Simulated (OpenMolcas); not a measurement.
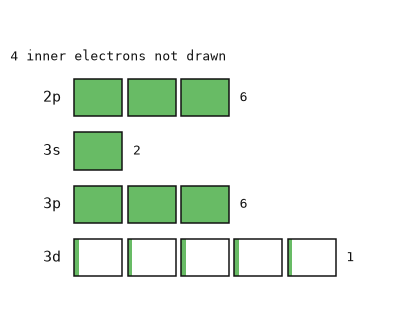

The outer shells of the leading configuration of the lowest level: a box for each of the 2l + 1 orbitals, shaded by the share of the shell that is filled, with the electron count at the right.

# Multiconfigurational calculation for V⁴⁺ complex

V⁴⁺ with 6 ligands (OH; octahedron, 1.91 Å), neutralised by 6 outer point charges of +0.33 e, whose field is part of the energies. Computed at this level: state-averaged CASSCF, active space 1 electron in the shell 3d, basis ANO-RCC-VDZP on the metal and ANO-RCC-VDZP on the ligands, DKH2 scalar Hamiltonian, spin-orbit coupling by RASSI with atomic mean-field integrals (OpenMolcas).

Input:
```
&GATEWAY
Coord
13

V 0.0 0.0 0.0
O 1.910000 0.000000 0.000000
H 2.319940 0.879119 0.000000
O 0.000000 1.910000 0.000000
H 0.000000 2.319940 0.879119
O -1.910000 0.000000 0.000000
H -2.319940 -0.879119 0.000000
O 0.000000 -1.910000 0.000000
H 0.000000 -2.319940 -0.879119
O 0.000000 0.000000 1.910000
H 0.879119 0.000000 2.319940
O 0.000000 0.000000 -1.910000
H -0.879119 0.000000 -2.319940
Basis=V.ANO-RCC-VDZP,H.ANO-RCC-VDZP,O.ANO-RCC-VDZP
Group=XYZ
NoMove
AngMom=0.0 0.0 0.0
AMFI
RICD
XField
3 Angstrom 0
5.310000 0.000000 0.000000 0.333333
0.000000 5.310000 0.000000 0.333333
0.000000 0.000000 5.310000 0.333333
&SEWARD
&RASSCF
FileOrb=start.orb
Symmetry=1
Spin=2
nActEl=1 0 0
Inactive=18 21
Ras2=5 0
CIRoot=5 5 1
SDav=5
CIMx=300
Iter=150 100
PrWF=0.3
OrbListing=Nothing
MaxOrb=0
LevShft=1.0
>>> COPY $Project.JobIph JOB001
&RASSI
NrOfJobIphs=1 5
1 2 3 4 5
IphNames
JOB001
EJob
SpinOrbit
DIPRint=1.0
SOCoupling=1000.0
Subsets=2
Property=9
'ANGMOM' 1 'ANGMOM' 2 'ANGMOM' 3 'MLTPL  1' 1 'MLTPL  1' 2 'MLTPL  1' 3
'AMFI' 1 'AMFI' 2 'AMFI' 3
SOProperty=3
'ANGMOM' 1 'ANGMOM' 2 'ANGMOM' 3
```

The file start.orb holds starting orbitals from an earlier step. A driver script formed the levels outside the program, from RASSI's spin-orbit matrix and the active-space energies, averaged over the components of each term or state.

Launched with:
```bash
OMP_NUM_THREADS=1 MOLCAS_MEM=2457 MOLCAS_PROJECT=a pymolcas a.inp > a.log  # once for each step of the input, in one work folder
```

The program's output (extracts):
```
--- SEWARD ---
Basis set label: V.ANO-RCC...5S4P2D1F.

      Electronic valence basis set:
      ------------------
      Associated Effective Charge  23.000000 au
      Associated Actual Charge     23.000000 au
      Nuclear Model: Point charge

      Shell  nPrim  nBasis  Cartesian Spherical Contaminant
         s      21       5        X
         p      15       4        X
         d      10       2                 X
         f       6       1                 X
                  Relativistic Douglas-Kroll-Hess integrals:
                    - DKH order of Hamiltonian: 2
                    - DKH order of Properties : 0
                  Atomic mean-field integrals
--- RASSCF ---
Wave function specifications:
      -----------------------------

      Number of closed shell electrons          78
      Number of electrons in active shells       1
      Max number of holes in RAS1 space          0
      Max nr of electrons in RAS3 space          0
      Number of inactive orbitals               39
      Number of active orbitals                  5
      Number of secondary orbitals             104
      Spin quantum number                      0.5
      State symmetry                             1
Orbital specifications:
      -----------------------

      Symmetry species                           1   2
                                                ag  au
      Frozen orbitals                            0   0
      Inactive orbitals                         18  21
      Active orbitals                            5   0
      RAS1 orbitals                              0   0
      RAS2 orbitals                              5   0
      RAS3 orbitals                              0   0
      Secondary orbitals                        49  55
      Deleted orbitals                           0   0
      Number of basis functions                 72  76
      Number of CSFs                             5
      Number of root(s) required                 5
      Iter CI   SX   CI       RASSCF       Energy    max ROT     max BLB   max BLB  Level Ln srch  Step   QN
          iter iter root      energy       change     param      element    value   shift minimum  type update
 Nr of preliminary CI iterations:   1
      Total energies have been shifted. Add                -1000.00 au
        1   1   11    0  -400.84089639    0.00E+00  -1.47E-01*   5  33 2 -4.38E-01*  0.99   0.00    SX    NO
        2   1   11    0  -401.41447672   -5.74E-01* -5.99E-02   18  21 1  1.35E-01*  0.73   0.00    SX    NO
        3   1   12    0  -401.58217539   -1.68E-01* -2.92E-02   18  21 1  7.25E-02*  0.78   0.00    SX    NO
        4   1   11    0  -401.62736053   -4.52E-02*  1.56E-02   18  21 1  4.06E-02*  0.82   0.00    SX    NO
        5   1   11    0  -401.64184465   -1.45E-02*  1.86E-02   18  21 1  2.40E-02*  0.84   2.39    LS   YES
        6   1   10    0  -401.64923429   -7.39E-03* -7.69E-03   10  30 1  9.86E-03*  0.86   1.16    QN   YES
        7   1   10    0  -401.65015887   -9.25E-04* -5.01E-03   18  33 1 -5.54E-03*  0.85   1.67    LS   YES
        8   1   10    0  -401.65033697   -1.78E-04*  1.46E-03    4  32 2 -7.26E-03*  0.85   1.03    QN   YES
        9   1   10    0  -401.65055600   -2.19E-04*  1.20E-03   16  35 2 -1.90E-03*  0.85   1.83    LS   YES
       10   1    9    0  -401.65061309   -5.71E-05*  1.11E-03    6  34 2  3.95E-03*  0.85   1.01    QN   YES
       11   1    9    0  -401.65065862   -4.55E-05*  1.14E-03    6  34 2  1.31E-03*  0.85   2.04    LS   YES
       12   1    9    0  -401.65067452   -1.59E-05* -5.03E-04    1  32 2  1.65E-03*  0.85   1.01    QN   YES
       13   1    8    0  -401.65068373   -9.21E-06*  4.00E-04   13  24 1 -5.21E-04*  0.85   1.53    QN   YES
       14   1    7    0  -401.65068713   -3.40E-06*  1.87E-04    2  33 2 -2.81E-04*  0.85   1.32    QN   YES
       15   1    7    0  -401.65068785   -7.17E-07* -1.06E-04    2  33 2 -1.40E-04*  0.85   1.44    QN   YES
       16   1    7    0  -401.65068806   -2.08E-07* -4.24E-05   13  30 1 -6.21E-05   0.85   1.35    QN   YES
       17   1    6    0  -401.65068810   -4.68E-08* -2.17E-05   13  30 1 -3.28E-05   0.85   1.40    QN   YES
       18   1    6    0  -401.65068811   -1.21E-08* -1.37E-05   16  30 1  1.65E-05   0.85   1.37    QN   YES
       19   1    5    0  -401.65068812   -3.04E-09   7.56E-06   16  30 1  7.92E-06   0.85   1.42    QN   YES
      Convergence after 19 iterations
       20   1    5    0  -401.65068812   -8.82E-10   7.56E-06   16  35 2  5.45E-06   0.85   1.42    QN   YES
      Natural orbitals and occupation numbers for root  1
      sym 1:   0.000000   1.000000  -0.000000  -0.000000   0.000000
      Natural orbitals and occupation numbers for root  2
      sym 1:   1.000000   0.000000   0.000000   0.000000  -0.000000
      Natural orbitals and occupation numbers for root  3
      sym 1:  -0.000000  -0.000000  -0.000000   1.000000   0.000000
::    RASSCF root number  1 Total energy:  -1401.69264074
::    RASSCF root number  2 Total energy:  -1401.69264074
::    RASSCF root number  3 Total energy:  -1401.69094221
::    RASSCF root number  4 Total energy:  -1401.58860845
::    RASSCF root number  5 Total energy:  -1401.58860845
--- RASSI ---
SPIN-FREE ENERGIES:
  (Shifted by EMIN (a.u.) =      -1401.6926407386)

 SF State       Relative EMIN(au)   Rel lowest level(eV)    D:o, cm**(-1)

     1             0.0000000000        0.0000000000              0.0000
     2             0.0000000000        0.0000000000              0.0000
     3             0.0016985279        0.0462192982            372.7838
     4             0.1040322859        2.8308627137          22832.4476
     5             0.1040322859        2.8308627137          22832.4476
     Dipole printing threshold changed to   1.00000000E+00
Eigenvalues of complex Hamiltonian:
   -----------------------------------
  (Shifted by EMIN (a.u.) =      -1401.6926407386)

 SO State       Relative EMIN(au)   Rel lowest level(eV)    D:o, cm**(-1)

     1            -0.0005395394        0.0000000000              0.0000
     2            -0.0005395394        0.0000000000              0.0000
     3             0.0002361982        0.0211088963            170.2547
     4             0.0002361982        0.0211088963            170.2547
     5             0.0019770832        0.0684807903            552.3348
     6             0.0019770832        0.0684807903            552.3348
     7             0.1039985561        2.8446264932          22943.4600
     8             0.1039985561        2.8446264932          22943.4600
     9             0.1040908016        2.8471366219          22963.7055
    10             0.1040908016        2.8471366219          22963.7055
Weights of the five most important spin-orbit-free states for each spin-orbit state.

 SO State  Total energy (au)           Spin-free states, spin, and weights
 -------------------------------------------------------------------------------------------------------
    1        -0.000540       2 0.5  0.4999    1 0.5  0.4999    4 0.5  0.0001    5 0.5  0.0001    3 0.5  0.0000
    2        -0.000540       1 0.5  0.4999    2 0.5  0.4999    4 0.5  0.0001    5 0.5  0.0001    3 0.5  0.0000
    3         0.000236       2 0.5  0.4174    1 0.5  0.4174    3 0.5  0.1650    5 0.5  0.0000    4 0.5  0.0000
    4         0.000236       2 0.5  0.4174    1 0.5  0.4174    3 0.5  0.1650    5 0.5  0.0000    4 0.5  0.0000
    5         0.001977       3 0.5  0.8349    1 0.5  0.0825    2 0.5  0.0825    5 0.5  0.0000    4 0.5  0.0000
    6         0.001977       3 0.5  0.8349    1 0.5  0.0825    2 0.5  0.0825    5 0.5  0.0000    4 0.5  0.0000
    7         0.103999       4 0.5  0.4999    5 0.5  0.4999    3 0.5  0.0001    2 0.5  0.0000    1 0.5  0.0000
    8         0.103999       4 0.5  0.4999    5 0.5  0.4999    3 0.5  0.0001    2 0.5  0.0000    1 0.5  0.0000
    9         0.104091       5 0.5  0.4999    4 0.5  0.4999    1 0.5  0.0001    2 0.5  0.0001    3 0.5  0.0000
   10         0.104091       5 0.5  0.4999    4 0.5  0.4999    1 0.5  0.0001    2 0.5  0.0001    3 0.5  0.0000
 -------------------------------------------------------------------------------------------------------
```

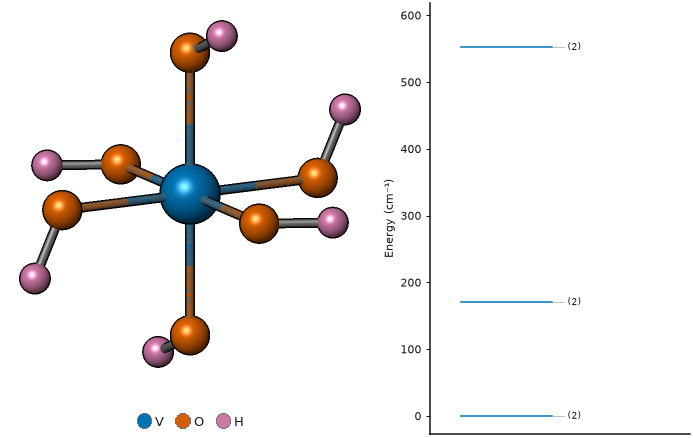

V⁴⁺ (3d) with 6 ligands, OH⁻, at 1.91 Å (arrangement: octahedron, Ci), neutralised by outer point charges of +0.33 e, and its levels. Labels give the representation in O, Td, D4 or D3 as the site allows (double group for half-integer spin) where it could be assigned and, in brackets, the degeneracy; spin-free states, where drawn, share the zero of the spin-orbit levels. The ground level is a Kramers doublet, 100 % from states of spin multiplicity 2. Its principal g values are all close to zero. The next level lies at 170 cm⁻¹. The active orbitals hold 78 to 93 % metal character (Löwdin), and the Mulliken charge of the metal is +2.08.

Summary:

| quantity | value |
| --- | --- |
| outcome | converged |
| energy of the lowest spin-free term | −1401.69264 hartree |
| energy of the lowest spin-orbit level | −1401.69318 hartree |
| largest spread among components of a term | 0.0 cm⁻¹ |
| hardware | 1 thread of Arm Neoverse V1, 24 GiB of memory available, shared host |
| wall time | 12 s |
| peak memory | 0.18 GiB |

Remarks:

To bear in mind: orbital doublet at a regular site, Jahn-Teller distortion not allowed for; covalent bonds, ligand orbitals missing from the active space; distances are set from ionic radii, not optimised.
